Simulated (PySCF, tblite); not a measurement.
**C₄H₈GeS₂Se: geometry, infrared bands and NMR shifts**

Aim: predict the infrared bands and NMR shifts of C₄H₈GeS₂Se (`CC(=S)CC(=S)[Se][GeH3]`).

The runs use tblite 0.8.0 and PySCF 2.14.0, with density-fitted response routines of our own; the level of theory stands in each step. All values are computed, except where a source is named. Atoms count from 0, in the outputs and in this text.

## 1. Starting geometry

16 atoms, charge 0, multiplicity 1; geometry from: force field or distance geometry start.

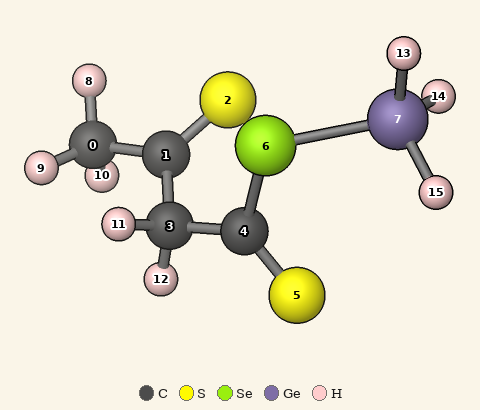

As it starts; carbon dark grey, sulfur yellow, selenium green, germanium purple, hydrogen pink, atoms numbered.

## 2. Geometry optimisation with GFN2-xTB

Job settings and geometry (Å):

```
{"job": {"kind": "relax", "xc": "GFN2-xTB", "basis": "xTB"}, "charge": 0, "multiplicity": 1}
C     -3.018800     0.259800     0.236300
C     -1.536200     0.118900     0.079800
S     -0.788000     0.913400    -0.829500
C     -0.885900    -0.907600     0.954800
C      0.602600    -0.983900     0.745900
S      1.238400    -2.187900     0.291800
Se     1.572900     0.646000     1.081200
Ge     3.489000     0.901800    -0.226700
H     -3.219900     1.306500    -0.085700
H     -3.322900     0.078600     1.303800
H     -3.489100    -0.460600    -0.462300
H     -1.120800    -0.652800     2.017200
H     -1.345700    -1.909000     0.797800
H      4.192500     2.203400     0.251200
H      3.161600     0.948100    -1.751300
H      4.462500    -0.265700     0.119200
```

Started as:

```bash
$ OMP_NUM_THREADS=1 python probes_run.py task.json out
```

One launch serves the whole session: the jobs run in the order shown.

The log of the run:

```text
step      E/eV     max force
  0    -656.10309   15.461
  1    -657.47387    6.812
  2    -658.20944    3.664
  3    -658.46762    2.148
  4    -658.54058    0.488
  5    -658.57285    0.394
  6    -658.64477    0.478
  7    -658.65711    0.417
  8    -658.68945    0.328
  9    -658.69977    0.270
 10    -658.71500    0.345
 11    -658.73016    0.391
 12    -658.74840    0.348
 13    -658.76173    0.296
 14    -658.77217    0.212
 15    -658.78201    0.252
 16    -658.79252    0.268
 17    -658.80291    0.240
 18    -658.81338    0.249
 19    -658.82518    0.277
 20    -658.83806    0.310
 21    -658.84972    0.274
 22    -658.85862    0.243
 23    -658.86609    0.271
 24    -658.87452    0.275
 25    -658.88372    0.276
 26    -658.89085    0.199
 27    -658.89600    0.209
 28    -658.90085    0.177
 29    -658.90566    0.188
 30    -658.91021    0.158
 31    -658.91343    0.130
 32    -658.91554    0.126
 33    -658.91733    0.108
 34    -658.91903    0.130
 35    -658.92054    0.127
 36    -658.92175    0.098
 37    -658.92252    0.079
 38    -658.92305    0.060
 39    -658.92344    0.051
 40    -658.92388    0.054
 41    -658.92427    0.072
 42    -658.92487    0.084
 43    -658.92538    0.067
 44    -658.92583    0.060
 45    -658.92626    0.054
 46    -658.92680    0.063
 47    -658.92744    0.079
 48    -658.92805    0.064
 49    -658.92855    0.060
 50    -658.92907    0.064
 51    -658.92989    0.110
 52    -658.93131    0.157
 53    -658.93333    0.171
 54    -658.93533    0.126
 55    -658.93680    0.080
 56    -658.93788    0.095
 57    -658.93923    0.138
 58    -658.94161    0.179
 59    -658.94505    0.203
 60    -658.94904    0.225
 61    -658.95290    0.157
 62    -658.95574    0.102
 63    -658.95735    0.114
 64    -658.95755    0.187
 65    -658.95934    0.130
 66    -658.96012    0.087
 67    -658.96153    0.083
 68    -658.96239    0.082
 69    -658.96311    0.050
 70    -658.96342    0.035
 71    -658.96367    0.035
 72    -658.96393    0.039
 73    -658.96414    0.043
 74    -658.96429    0.033
 75    -658.96442    0.025
 76    -658.96458    0.033
 77    -658.96476    0.041
 78    -658.96499    0.044
 79    -658.96519    0.039
 80    -658.96535    0.027
 81    -658.96549    0.034
 82    -658.96565    0.050
 83    -658.96586    0.059
 84    -658.96610    0.050
 85    -658.96628    0.025
 86    -658.96638    0.021
 87    -658.96643    0.019
 88    -658.96648    0.020
 89    -658.96653    0.018
 90    -658.96658    0.016
 91    -658.96661    0.016
 92    -658.96665    0.017
 93    -658.96669    0.013
 94    -658.96672    0.011
 95    -658.96674    0.012
 96    -658.96675    0.012
 97    -658.96679    0.015
 98    -658.96684    0.018
 99    -658.96690    0.019
100    -658.96695    0.023
101    -658.96700    0.025
102    -658.96706    0.022
103    -658.96715    0.022
104    -658.96727    0.028
105    -658.96741    0.027
106    -658.96756    0.034
107    -658.96777    0.039
108    -658.96806    0.042
109    -658.96838    0.034
110    -658.96860    0.030
111    -658.96872    0.022
112    -658.96880    0.025
113    -658.96891    0.026
114    -658.96904    0.028
115    -658.96918    0.025
116    -658.96931    0.033
117    -658.96943    0.039
118    -658.96958    0.034
119    -658.96976    0.031
120    -658.96998    0.028
121    -658.97014    0.031
122    -658.97027    0.035
123    -658.97039    0.027
124    -658.97053    0.026
125    -658.97064    0.022
126    -658.97072    0.023
127    -658.97077    0.021
128    -658.97081    0.017
129    -658.97088    0.023
130    -658.97095    0.025
131    -658.97104    0.021
132    -658.97111    0.021
133    -658.97117    0.022
134    -658.97126    0.022
135    -658.97143    0.048
136    -658.97175    0.075
137    -658.97234    0.110
138    -658.97293    0.106
139    -658.97349    0.213
140    -658.97474    0.131
141    -658.97393    0.132
142    -658.97684    0.084
143    -658.97798    0.158
144    -658.97736    0.407
145    -658.98303    0.120
146    -658.98548    0.312
147    -658.99040    0.263
148    -658.99483    0.288
149    -658.99859    0.222
150    -658.99681    0.306
151    -659.00398    0.351
152    -659.00706    0.207
153    -659.01069    0.123
154    -659.01710    0.421
155    -659.02272    0.152
156    -659.02670    0.150
157    -659.02946    0.469
158    -659.03429    0.091
159    -659.03619    0.096
160    -659.03920    0.163
161    -659.04123    0.157
162    -659.04413    0.136
163    -659.04847    0.165
164    -659.05149    0.131
165    -659.05342    0.152
166    -659.05549    0.166
167    -659.05699    0.132
168    -659.05851    0.095
169    -659.05955    0.096
170    -659.06055    0.073
171    -659.06135    0.068
172    -659.06196    0.078
173    -659.06252    0.070
174    -659.06318    0.073
175    -659.06409    0.082
176    -659.06504    0.072
177    -659.06637    0.106
178    -659.06766    0.140
179    -659.06931    0.142
180    -659.07033    0.106
181    -659.07146    0.110
182    -659.07219    0.096
183    -659.07374    0.078
184    -659.07501    0.065
185    -659.07624    0.070
186    -659.07714    0.069
187    -659.07803    0.117
188    -659.07878    0.090
189    -659.07948    0.073
190    -659.07991    0.044
191    -659.08037    0.040
192    -659.08078    0.044
193    -659.08122    0.065
194    -659.08157    0.057
195    -659.08180    0.030
196    -659.08193    0.028
197    -659.08201    0.024
198    -659.08207    0.019
199    -659.08215    0.020
200    -659.08223    0.023
201    -659.08232    0.023
202    -659.08242    0.026
203    -659.08251    0.024
204    -659.08258    0.024
205    -659.08265    0.022
206    -659.08272    0.020
207    -659.08279    0.020
208    -659.08286    0.024
209    -659.08295    0.036
210    -659.08309    0.036
211    -659.08332    0.043
212    -659.08362    0.052
213    -659.08394    0.042
214    -659.08420    0.036
215    -659.08443    0.030
216    -659.08462    0.031
217    -659.08478    0.034
218    -659.08489    0.026
219    -659.08498    0.016
220    -659.08503    0.015
221    -659.08506    0.008
```

Along the way: (not every step is listed)

| step | energy from step 0 (eV) | largest force (eV/Å) |
| --- | --- | --- |
| 0 | 0.0000 | 15.4611 |
| 1 | -1.3708 | 6.8122 |
| 2 | -2.1064 | 3.6642 |
| 3 | -2.3645 | 2.1478 |
| 4 | -2.4375 | 0.4883 |
| 5 | -2.4698 | 0.3944 |
| 6 | -2.5417 | 0.4780 |
| 7 | -2.5540 | 0.4172 |
| 8 | -2.5864 | 0.3280 |
| 28 | -2.7978 | 0.1773 |
| 48 | -2.8250 | 0.0640 |
| 68 | -2.8593 | 0.0823 |
| 88 | -2.8634 | 0.0198 |
| 108 | -2.8650 | 0.0422 |
| 128 | -2.8677 | 0.0168 |
| 148 | -2.8917 | 0.2877 |
| 168 | -2.9554 | 0.0946 |
| 188 | -2.9757 | 0.0902 |
| 208 | -2.9798 | 0.0238 |
| 216 | -2.9815 | 0.0311 |
| 217 | -2.9817 | 0.0343 |
| 218 | -2.9818 | 0.0257 |
| 219 | -2.9819 | 0.0158 |
| 220 | -2.9819 | 0.0150 |
| 221 | -2.9820 | 0.0083 |

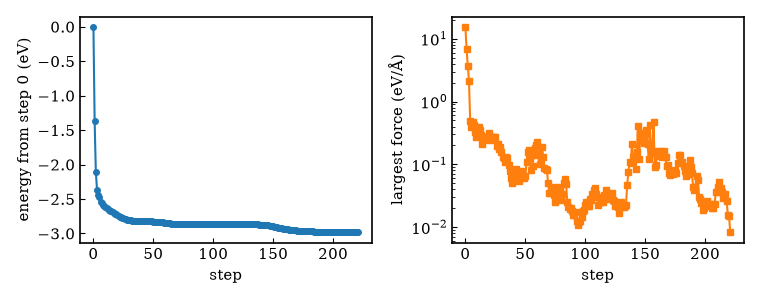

Energy and force, step by step.

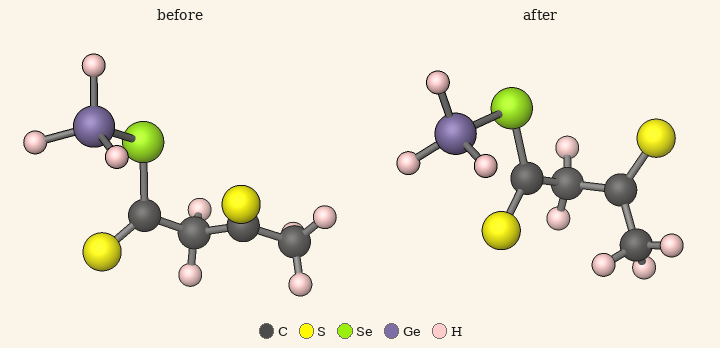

The geometry before (left) and after (right).

Distances of close pairs at the start and the end, largest changes first:

| bond | before (Å) | after (Å) | change (Å) |
| --- | --- | --- | --- |
| C1–S2 | 1.421 | 1.621 | +0.201 |
| C4–S5 | 1.435 | 1.635 | +0.200 |
| Ge7–H14 | 1.560 | 1.495 | -0.065 |
| Ge7–H15 | 1.559 | 1.496 | -0.063 |
| Ge7–H13 | 1.555 | 1.503 | -0.051 |
| C4–Se6 | 1.926 | 1.884 | -0.042 |
| C0–H9 | 1.125 | 1.091 | -0.034 |
| C0–H8 | 1.113 | 1.086 | -0.027 |

The final coordinates are the input of the step that follows.

## 3. Harmonic vibrations with GFN2-xTB

Job settings and geometry (Å):

```
{"job": {"kind": "ir", "xc": "GFN2-xTB", "basis": "xTB"}, "charge": 0, "multiplicity": 1}
C     -2.531568    -0.282962    -0.330558
C     -1.778840     0.527915     0.654032
S     -1.871548     2.144278     0.740732
C     -0.839476    -0.231892     1.557019
C      0.472813    -0.320039     0.832994
S      0.762432    -1.496294    -0.265111
Se     1.696966     1.062227     1.206764
Ge     3.281746     0.343110    -0.367466
H     -3.049305     0.350676    -1.045343
H     -3.261047    -0.908750     0.185627
H     -1.847242    -0.954286    -0.854479
H     -0.707424     0.310771     2.496387
H     -1.225610    -1.235646     1.741939
H      4.403596     1.339279    -0.269840
H      2.698163     0.379663    -1.743803
H      3.788747    -1.019107    -0.015337
```

The log of the run:

```text
mode    cm-1     km/mol
  1      30.8      0.97
  2      36.3      2.79
  3      49.4      2.66
  4      97.3      2.85
  5     132.6      7.10
  6     162.8      1.85
  7     212.3      3.97
  8     234.9      1.09
  9     245.2      0.54
 10     281.7     12.46
 11     343.2      1.78
 12     378.4      0.80
 13     396.5      5.89
 14     456.3     21.51
 15     463.5     28.43
 16     487.5     41.91
 17     567.4     11.16
 18     707.5    559.92
 19     763.5      1.95
 20     806.0     83.43
 21     832.8    103.43
 22     856.8     77.91
 23     959.1     11.36
 24     973.0     12.31
 25     983.3     82.95
 26    1098.5    104.30
 27    1165.0    208.71
 28    1200.2     55.33
 29    1230.0     24.66
 30    1296.4     68.68
 31    1377.6     46.36
 32    1426.5     10.90
 33    1441.3      2.53
 34    1455.0      1.59
 35    1940.7     96.62
 36    2029.7    335.63
 37    2052.9    318.67
 38    2962.1      5.29
 39    2970.4      1.45
 40    2980.5      5.33
 41    2994.4      2.27
 42    3056.8      7.59
```

Which atoms move in the most intense modes:

| cm⁻¹ | km/mol | atoms |
| --- | --- | --- |
| 708 | 559.9 | H13 34 %, H14 32 %, H15 31 % |
| 806 | 83.4 | H14 42 %, H15 42 %, H13 13 % |
| 833 | 103.4 | H13 53 %, H15 23 %, H14 23 % |
| 1098 | 104.3 | C4 30 %, H12 28 %, H11 13 %, C3 13 % |
| 1165 | 208.7 | C4 29 %, H12 25 %, C1 13 %, C3 12 % |
| 1941 | 96.6 | H13 55 %, H15 22 %, H14 22 % |
| 2030 | 335.6 | H13 43 %, H15 30 %, H14 25 % |
| 2053 | 318.7 | H14 52 %, H15 47 % |

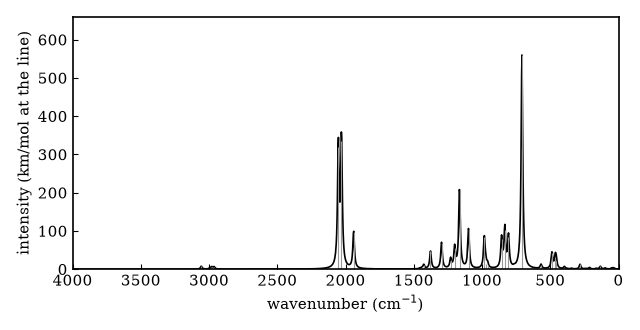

The infrared spectrum from these modes, unscaled. Lines are broadened to a width of 14 cm⁻¹ (Lorentzian).

## 4. Nuclear shieldings: PBE0/pcSseg-1

The job, as its differences from that of step 3:

```diff
@@ -1,2 +1,2 @@
-{"job": {"kind": "ir", "xc": "GFN2-xTB", "basis": "xTB"}, "charge": 0, "multiplicity": 1}
+{"job": {"kind": "nmr", "xc": "PBE0", "basis": "pcSseg-1"}, "charge": 0, "multiplicity": 1}
 C     -2.531568    -0.282962    -0.330558
```

With the program's defaults for keys left out, this is: GIAO PBE0/pcSseg-1 NMR shielding, non-relativistic, gas phase.

The log of the run:

```text
coarse grid: 67880 points
cycle   1  E = -5430.5104302004  dE = -6.337e-01  |g| = 1.148e+00  |ddm| = 4.230e+00
cycle   2  E = -5430.3396412465  dE =  1.708e-01  |g| = 1.281e+00  |ddm| = 1.665e+00
cycle   3  E = -5430.5485479639  dE = -2.089e-01  |g| = 4.985e-01  |ddm| = 1.597e+00
cycle   4  E = -5430.6140541012  dE = -6.551e-02  |g| = 1.405e-01  |ddm| = 6.696e-01
cycle   5  E = -5430.6180793216  dE = -4.025e-03  |g| = 2.539e-02  |ddm| = 1.510e-01
cycle   6  E = -5430.6182268527  dE = -1.475e-04  |g| = 1.311e-02  |ddm| = 5.744e-02
cycle   7  E = -5430.6182799019  dE = -5.305e-05  |g| = 3.256e-03  |ddm| = 2.159e-02
cycle   8  E = -5430.6182814385  dE = -1.537e-06  |g| = 1.433e-03  |ddm| = 4.384e-03
final grid: 137416 points
cycle   9  E = -5430.6182269177  dE =  1.684e-06  |g| = 2.901e-03  |ddm| = 5.260e-03
cycle  10  E = -5430.6182190446  dE =  7.873e-06  |g| = 6.075e-03  |ddm| = 9.745e-03
cycle  11  E = -5430.6182292156  dE = -1.017e-05  |g| = 2.699e-04  |ddm| = 6.749e-03
cycle  12  E = -5430.6182292350  dE = -1.943e-08  |g| = 5.939e-05  |ddm| = 3.538e-04
cycle  13  E = -5430.6182292360  dE = -9.204e-10  |g| = 1.329e-05  |ddm| = 6.847e-05
converged SCF energy = -5430.6182292360

GIAO shielding tensors (ppm)
atom      isotropic    diamagn.    paramagn.     s11        s22        s33       span
  0 C      145.568     247.126    -101.558    119.275    136.865    180.565     61.289
  1 C      -77.377     260.179    -337.556   -256.351   -115.447    139.666    396.017
  2 S     -567.702    1057.031   -1624.733  -1880.809   -392.855    570.558   2451.368
  3 C      104.294     249.351    -145.057     68.329    120.293    124.259     55.930
  4 C      -80.879     261.135    -342.014   -235.439   -123.992    116.794    352.232
  5 S     -402.043    1059.265   -1461.308  -1398.352   -287.482    479.705   1878.058
  6 Se    1128.363    2999.274   -1870.911    146.997   1045.165   2192.927   2045.930
  7 Ge    1534.806    2754.738   -1219.932   1403.225   1571.457   1629.736    226.511
  8 H       28.770      28.923      -0.153     25.122     28.373     32.816      7.694
  9 H       29.028      27.359       1.669     25.872     27.477     33.733      7.861
 10 H       27.140      29.635      -2.495     22.017     28.615     30.789      8.772
 11 H       26.389      31.628      -5.240     24.488     25.032     29.646      5.158
 12 H       26.484      31.235      -4.751     24.423     26.543     28.487      4.064
 13 H       27.257      27.828      -0.571     20.297     21.526     39.949     19.652
 14 H       27.370      28.518      -1.148     20.347     22.798     38.964     18.617
 15 H       27.256      28.836      -1.580     20.337     22.147     39.284     18.947
```

Run time: 1.9 min. Hardware: 1 thread of Arm Neoverse V1, shared host; peak memory 1.1 GiB.

Shifts follow as δ = σ(reference) − σ, with reference shieldings (ppm) from runs at the same level and on the same kind of geometry: ¹H TMS 31.72, ¹³C TMS 186.9, ⁷⁷Se Me2Se 1758, ³³S CS2 504, ⁷³Ge GeMe4 1331. The references are single molecules in the gas phase. Atoms listed in one row are averaged.

| atoms | environment | σ (ppm) | δ (ppm) |
| --- | --- | --- | --- |
| C4 | thiocarbonyl carbon | -80.9 | 267.8 |
| C1 | thiocarbonyl carbon | -77.4 | 264.3 |
| C3 | sp3 CH2 | 104.3 | 82.6 |
| C0 | methyl carbon | 145.6 | 41.4 |
| H11, H12 | hydrogen on an sp3 CH2 | 26.44 | 5.28 |
| H13, H14, H15 | hydrogen on a germanium bonded to Se | 27.29 | 4.42 |
| H8, H9, H10 | hydrogen on a methyl carbon | 28.31 | 3.40 |
| S2 | thione sulfur | -568 | 1071 |
| S5 | thione sulfur | -402 | 906 |
| Se6 | selenium bonded to C, Ge | 1128 | 630 |
| Ge7 | germanium bonded to Se, 3 H | 1535 | -204 |

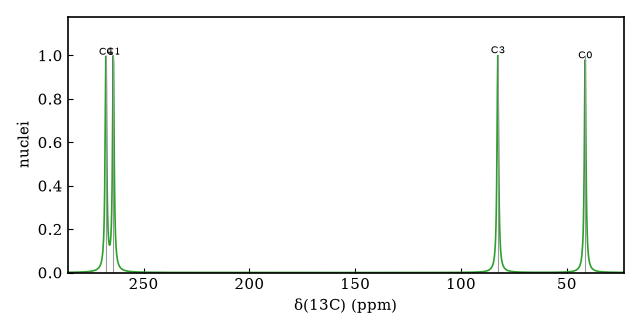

¹³C lines at the computed shifts, without couplings. Lines are broadened to a width of 0.91 ppm (Lorentzian).

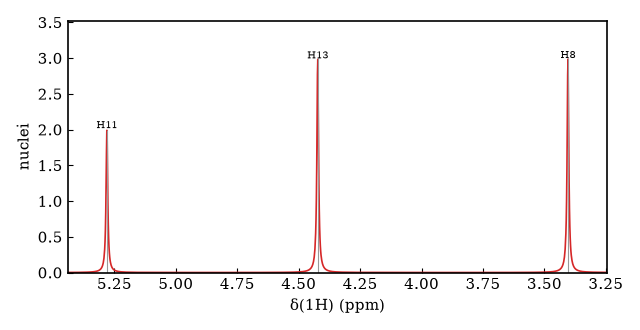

¹H lines at the computed shifts, without couplings. Lines are broadened to a width of 0.01 ppm (Lorentzian).

Charges from the same density, by scheme (e):

| atoms | Mulliken | IAO | Hirshfeld | ESP fit |
| --- | --- | --- | --- | --- |
| C0 | -0.13 | -0.44 | -0.12 | -0.31 |
| C1 | -0.39 | -0.01 | 0.06 | 0.17 |
| S2 | -0.01 | -0.06 | -0.11 | -0.21 |
| C3 | -0.01 | -0.28 | -0.09 | -0.09 |
| C4 | -0.38 | -0.20 | 0.01 | -0.06 |
| S5 | -0.03 | -0.09 | -0.08 | -0.15 |
| Se6 | -0.07 | 0.07 | 0.03 | -0.07 |
| Ge7 | 0.22 | 0.38 | 0.25 | 0.28 |

Mulliken charges:

C0 -0.13; C1 -0.39; S2 -0.01; C3 -0.01; C4 -0.38; S5 -0.03; Se6 -0.07; Ge7 0.22; H8 0.14; H9 0.14; H10 0.15; H11 0.16; H12 0.15; H13 0.01; H14 0.03; H15 0.03

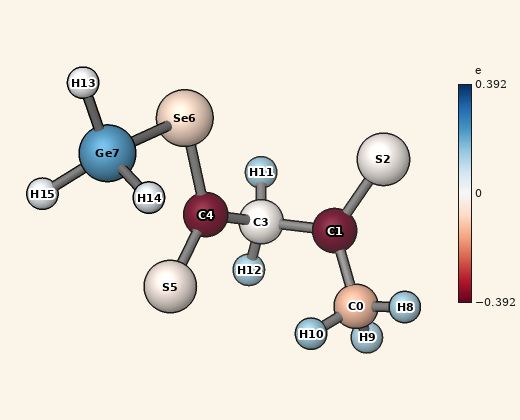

Mulliken charges, as colours on the atoms.

Mayer bond orders: C0–C1 1.01, C1–S2 1.92, C1–C3 0.96, C3–C4 0.96, C4–S5 1.72, C4–Se6 1.11, Se6–Ge7 0.86.

Orbitals, density, ELF and potential are computed afterwards from the orbital file.

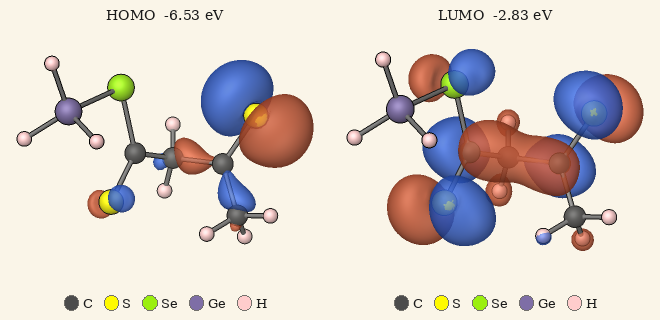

PBE0/pcSseg-1 orbitals near the gap, drawn at the value that encloses 70 % of each; the two colours are the two signs.

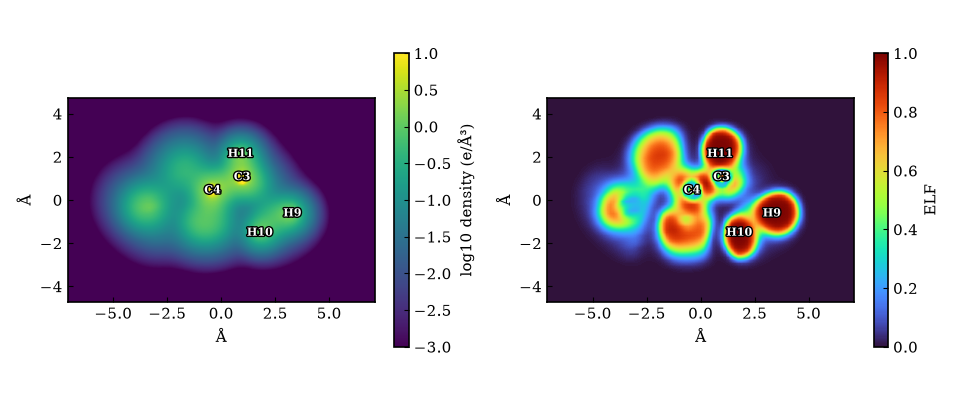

Density (left) and ELF (right) in a plane through or near 5 of the atoms.

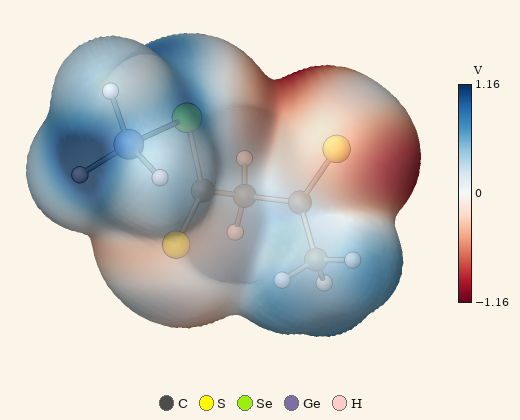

Electrostatic potential on the surface of density 0.002 e/bohr³; red is low, blue high. It runs from -0.93 V near S2 to 1.16 V near H12.

## 5. Results

| quantity | value |
| --- | --- |
| strongest single infrared mode (GFN2-xTB) | 708 cm⁻¹, 560 km/mol |
| zero-point energy (GFN2-xTB) | 63.1 kcal/mol |
| ¹³C shifts against TMS (PBE0/pcSseg-1) | 267.8, 264.3, 82.6, 41.4 ppm |
| ¹H shifts against TMS (PBE0/pcSseg-1, means over atoms taken as alike) | 5.28, 4.42, 3.40 ppm |
| ³³S shifts against CS2 (PBE0/pcSseg-1) | 1071, 906 ppm |
| ⁷⁷Se shifts against Me2Se (PBE0/pcSseg-1) | 630 ppm |
| ⁷³Ge shifts against GeMe4 (PBE0/pcSseg-1) | -204 ppm |
| surface potential, least and greatest | -0.93 V and 1.16 V |

What this shows: The optimisation took 221 steps and gained 2.982 eV; among the close pairs (by a distance rule), C1–S2 changed most, from 1.421 to 1.621 Å. No mode is imaginary among the 42: a minimum at this level. The strongest single mode, at 708 cm⁻¹, has its largest shares on H13, H14 and H15 (the list is cut at 3 atoms). GFN2-xTB is a fitted tight-binding method: band positions and strengths are rough. Its intensities can rank the bands wrongly. At PBE0/pcSseg-1: The widest tensor belongs to S2: span 2451 ppm, with a paramagnetic part of -1625 ppm. By nearest atom (PBE0/pcSseg-1), the HOMO sits on S2 74 % and the LUMO on C4 23 %; S2, S5 about 21 % each. Spin-orbit coupling is left out, which matters for shieldings and couplings at and beside the heavy atoms.
